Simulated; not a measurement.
**Frequency calculation of C5H8O**

The run: frequency calculation of C5H8O (Methyl cyclopropyl ketone). Method and program: HF/6-31G*, RHF.

The geometry was optimised with HF/6-31G*. Figures and captions count atoms from 1; the log counts them from 0 in places.

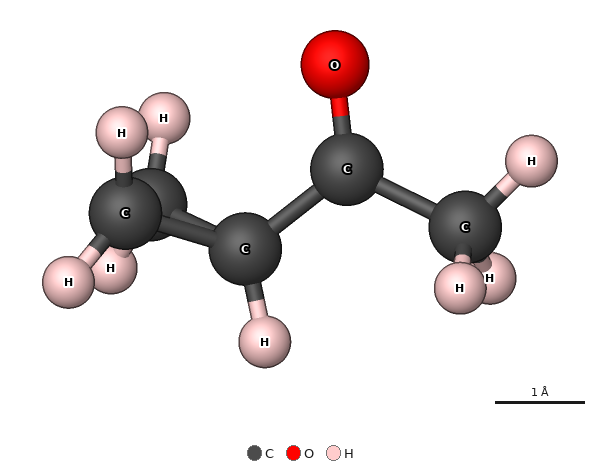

*The structure as given in the input (ball-and-stick view, seen at an oblique angle).*

## Input file
```yaml
crystal:
  periodic: [false, false, false]
  atoms:
    - {symbol: C, position_ang: [0.352000, -0.215824, 2.137404]}
    - {symbol: C, position_ang: [-0.043932, -0.615978, 0.734726]}
    - {symbol: O, position_ang: [-0.429084, -1.718699, 0.479786]}
    - {symbol: C, position_ang: [0.069712, 0.435593, -0.320169]}
    - {symbol: C, position_ang: [0.451453, -0.004324, -1.712750]}
    - {symbol: C, position_ang: [-0.941370, 0.419274, -1.440884]}
    - {symbol: H, position_ang: [0.227949, -1.054383, 2.808079]}
    - {symbol: H, position_ang: [-0.258988, 0.616569, 2.475246]}
    - {symbol: H, position_ang: [1.386480, 0.115753, 2.153304]}
    - {symbol: H, position_ang: [0.425859, 1.396261, 0.007966]}
    - {symbol: H, position_ang: [1.091608, 0.651993, -2.274595]}
    - {symbol: H, position_ang: [0.638246, -1.053781, -1.845397]}
    - {symbol: H, position_ang: [-1.695393, -0.344061, -1.389931]}
    - {symbol: H, position_ang: [-1.274570, 1.371587, -1.812796]}
basis:
  gaussian:
    orbitals: "6-31G*"
phonons:
  temperatures: {t_min: 298.15, t_max: 298.15, t_step: 1}
magnetization:
  spin_polarized: false
hamiltonian:
  xc: hf
```

Hardware: 1 thread of Arm Neoverse V2, 24 GiB of memory available, shared host.

Command:
```bash
dft run job.yaml --threads 1 --pin off --max-ram 3480MiB --events-out events.jsonl --progress --plain --runs-dir runs
```

## The program's output
```
Functional definition: HF
  name "HF"
  exchange = exact_x
  correlation = 0
1237 factors; integrals over basis functions are off by at most 3.5e-4 eV
mean field evaluation 1: about -7311.1173 eV, gradient 4.2e1 eV
mean field evaluation 2: about -7311.2200 eV, gradient 4.2e1 eV
mean field evaluation 4: about -7315.2725 eV, gradient 5.4e0 eV
mean field evaluation 8: about -7315.3675 eV, gradient 4.5e-1 eV
mean field -7315.36926321 eV, -268.8348618875 hartree, gradient 2.1e-5 eV, S^2 0.000000; 0 other end points of the search recorded, 0 dependent functions left out
the calculation of the forces begins
reference -7315.36926321 eV, -268.8348618875 hartree; 23, 23 occupied and 83, 83 virtual orbitals, 1237 factors
these checks for a lower state are left out or cut short: stability, starts, cluster_reference, orbital_swaps, neighbouring_geometries, increment
1237 factors; integrals over basis functions are off by at most 3.5e-4 eV
mean field evaluation 16: about -7315.3691 eV, gradient 7.8e-5 eV
mean field -7315.36908327 eV, -268.8348552750 hartree, gradient 1.6e-6 eV, S^2 0.000000; 0 other end points of the search recorded, 0 dependent functions left out
[... from here on the field's lines of each further geometry are left out, up to the last ...]
the calculation of the forces begins
reference -7315.36923774 eV, -268.8348609514 hartree; 23, 23 occupied and 83, 83 virtual orbitals, 1237 factors
these checks for a lower state are left out or cut short: stability, starts, cluster_reference, orbital_swaps, neighbouring_geometries, increment
1237 factors; integrals over basis functions are off by at most 3.5e-4 eV
mean field evaluation 512: about -7315.2531 eV, gradient 3.9e-1 eV
mean field -7315.36923587 eV, -268.8348608828 hartree, gradient 1.3e-6 eV, S^2 0.000000; 0 other end points of the search recorded, 0 dependent functions left out
the calculation of the forces begins
reference -7315.36923587 eV, -268.8348608828 hartree; 23, 23 occupied and 83, 83 virtual orbitals, 1237 factors
Total energy: -7315.36926321 eV, -268.8348618875 hartree
Atom 0 at     0.352000    -0.215824     2.137404 Å, force     0.000646    -0.000208    -0.000107 eV/Å
Atom 1 at    -0.043932    -0.615978     0.734726 Å, force    -0.001235     0.000354    -0.000105 eV/Å
Atom 2 at    -0.429084    -1.718699     0.479786 Å, force     0.000019    -0.000023     0.000043 eV/Å
Atom 3 at     0.069712     0.435593    -0.320169 Å, force    -0.000002     0.000344     0.000001 eV/Å
Atom 4 at     0.451453    -0.004324    -1.712750 Å, force     0.000336     0.000332    -0.000145 eV/Å
Atom 5 at    -0.941370     0.419274    -1.440884 Å, force    -0.000011    -0.000613     0.000251 eV/Å
Atom 6 at     0.227949    -1.054383     2.808079 Å, force     0.000258    -0.000110    -0.000025 eV/Å
Atom 7 at    -0.258988     0.616569     2.475246 Å, force    -0.000226     0.000167    -0.000569 eV/Å
Atom 8 at     1.386480     0.115753     2.153304 Å, force    -0.000053    -0.000035     0.000643 eV/Å
Atom 9 at     0.425859     1.396261     0.007966 Å, force     0.000305    -0.000027    -0.000027 eV/Å
Atom 10 at     1.091608     0.651993    -2.274595 Å, force     0.000029    -0.000017    -0.000215 eV/Å
Atom 11 at     0.638246    -1.053781    -1.845397 Å, force    -0.000100     0.000164    -0.000091 eV/Å
Atom 12 at    -1.695393    -0.344061    -1.389931 Å, force    -0.000216    -0.000199    -0.000012 eV/Å
Atom 13 at    -1.274570     1.371587    -1.812796 Å, force     0.000250    -0.000129     0.000358 eV/Å
Dipole moment:     0.188932     0.596546     0.038243 e Å
Vibrations: 69.79 147.61 257.42 282.57 397.90 638.55 658.70 807.86 874.84 904.47 979.29 990.00 1066.41 1168.33 1190.09 1214.69 1228.28 1248.93 1300.15 1323.89 1326.86 1534.80 1566.66 1602.87 1610.17 1619.99 1655.06 1996.04 3205.12 3260.90 3320.03 3323.40 3325.99 3346.05 3406.47 3420.54 cm⁻¹, zero-point energy 3.488342 eV
```

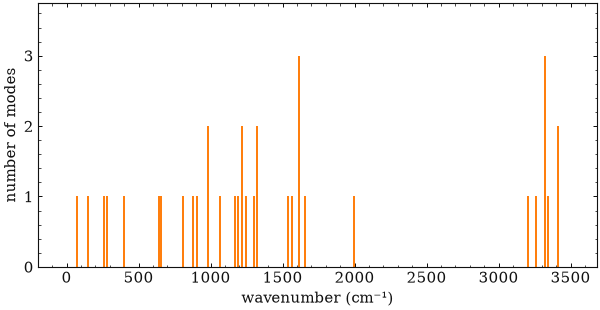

*Harmonic vibrational wavenumbers from the force constants; neighbouring modes closer than 15 cm⁻¹ are counted in one stick.*

36 modes from 70 to 3421 cm⁻¹, none imaginary.

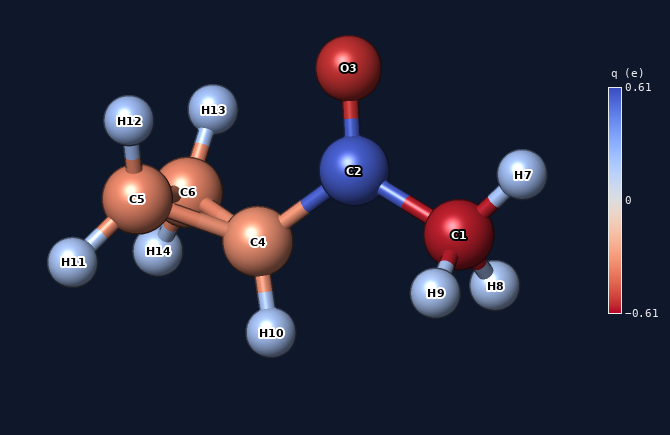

*Mulliken charges, as the colour of each atom (ball-and-stick view, seen at a tilt; atoms are numbered from 1 in the order of the input; Mulliken charges depend strongly on the basis).*

By element: C −0.58 to +0.56, O −0.55 and H +0.19 to +0.22 e.

## Results in brief

- outcome: converged
- total energy: −268.834862 hartree
- basis functions: 106
- largest force: 0.001 eV/Å
- zero-point energy: 0.128194 hartree
- dipole moment: 3.01 D
- wavenumbers, lowest and highest: 70 and 3421 cm⁻¹
- wall time: 3.1 min
- peak memory: 0.22 GiB
